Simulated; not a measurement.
**CH$_{5}$ClSi$_{2}$ (SMILES C[SiH][SiH+]Cl) (charge +1, doublet): density, localisation and related maps**

```xyz
9

C     0.0384    0.0240   -1.6416
Cl   -2.4487   -2.7249    0.1364
Si   -0.0195   -0.0379    0.1972
Si   -1.3380   -1.4936    1.2661
H     1.0719   -0.1567   -1.9833
H    -0.6304   -0.7254   -2.0881
H    -0.2574    1.0301   -1.9850
H     0.7869    0.8567    1.0617
H    -1.4771   -1.6463    2.7312
```

Geometry: PBE0-D3(BJ)/def2-SVP.

Method: isolated molecule in a Gaussian basis; Kohn-Sham density functional theory, functional PBE0.

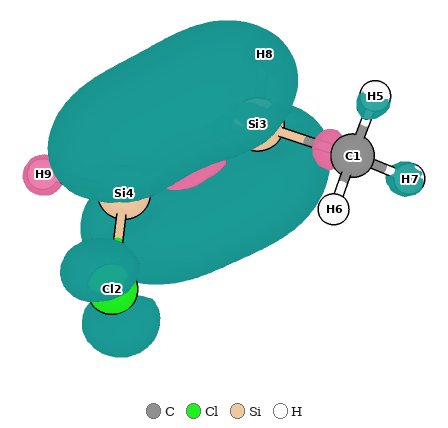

Figure 1. Isosurfaces of the spin density at +0.015 (teal) and −0.015 e/Å³ (pink), seen at an oblique angle.

**Where is the unpaired spin?**

The unpaired spin (1 electron) lies mostly on Si3 (about 0.5) and Si4 (about 0.4), in electrons by Hirshfeld's partition.

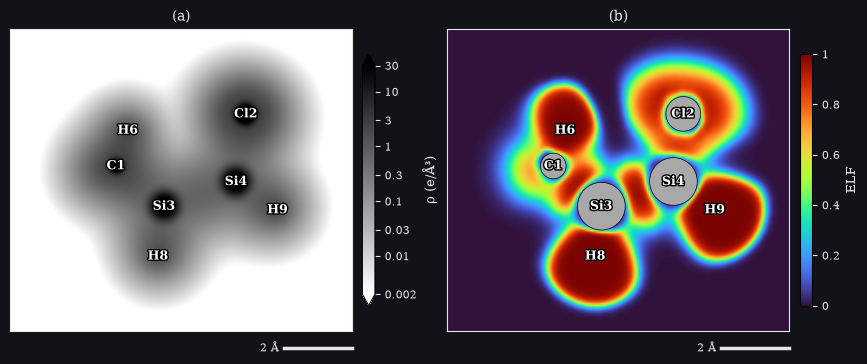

Figure 2. (a) electron density; (b) electron localisation function on the plane of atoms Si3, C1 and H6. Grey discs cover the atomic cores in the ELF map.

**Interpret the plot.**

Atoms in the plane: C, Cl, Si and H.
C–Si (1.84 Å): ρ at the midpoint is about 1 e/Å³; the ELF peaks at about 0.95 between the atoms (localised, covalent bonding).
Si–Cl (2.01 Å): the density is about 0.98 e/Å³ at the midpoint; the ELF peaks at about 0.85 between the atoms: a shared but strongly polarised pair.
Si–Si (2.24 Å): the density is about 0.7 e/Å³ at the midpoint; the ELF peaks at about 0.95 between the atoms, as expected for a covalent bond.
C–H (1.10 Å): ρ at the midpoint is about 2 e/Å³; the ELF climbs to about 1 towards the hydrogen, as it does in any bond to H (a covalent bond by its length).
Si–H (1.48 Å): ρ is about 0.85 e/Å³ halfway; the ELF climbs to about 1 towards the hydrogen.
The ELF also peaks beside Cl2, away from the bonds: non-bonding electrons, paired or unpaired.

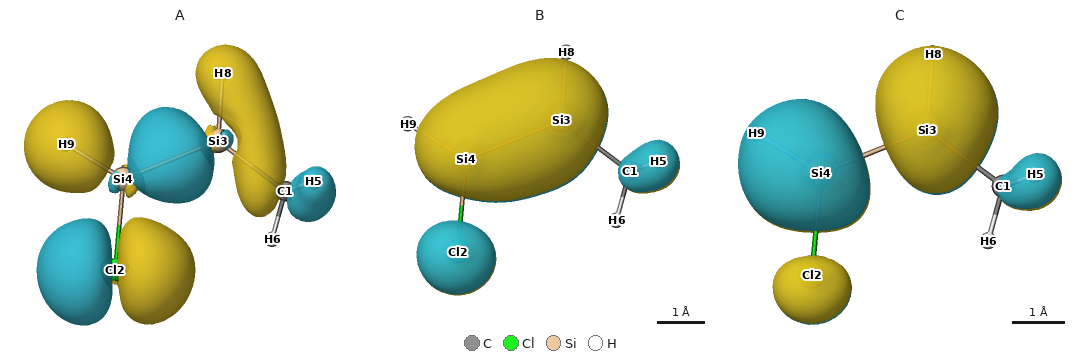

Figure 3. Three frontier orbitals at ±0.08 Å⁻³ᐟ² (yellow and cyan are the two phases), in no order.

**Which picture is the HOMO−1, the HOMO and the LUMO? All are α orbitals.**

A is the HOMO−1 (α) (−14.08 eV). By Hirshfeld shares it lies mainly on Cl2 (about 50 %), Si4 (about 20 %), Si3 (about 15 %) and H9 (about 10 %). B is the HOMO (α) (−11.72 eV). It lies mainly on Si3 (about 40 %), Si4 (about 40 %) and Cl2 (about 10 %); π-bonding across Si3–Si4. C is the LUMO (α) (−7.27 eV). Its weight (Hirshfeld) is mainly on Si4 (about 40 %), Si3 (about 40 %) and Cl2 (about 10 %); π-antibonding (π*) across Si4–Si3.

**What is the gap between the highest occupied and lowest empty α orbitals?**

4.45 eV between the orbital energies.

Time and hardware: the run behind this (9 atoms in its input) needed 11 s of wall time on 2 threads of Intel Xeon 6975P-C (Granite Rapids). The command was `dft run input.yaml --threads 2 --pin off --max-ram 4350MiB --events-out events.jsonl --progress --plain --runs-dir runs`. The host was shared, and the program was a development build.
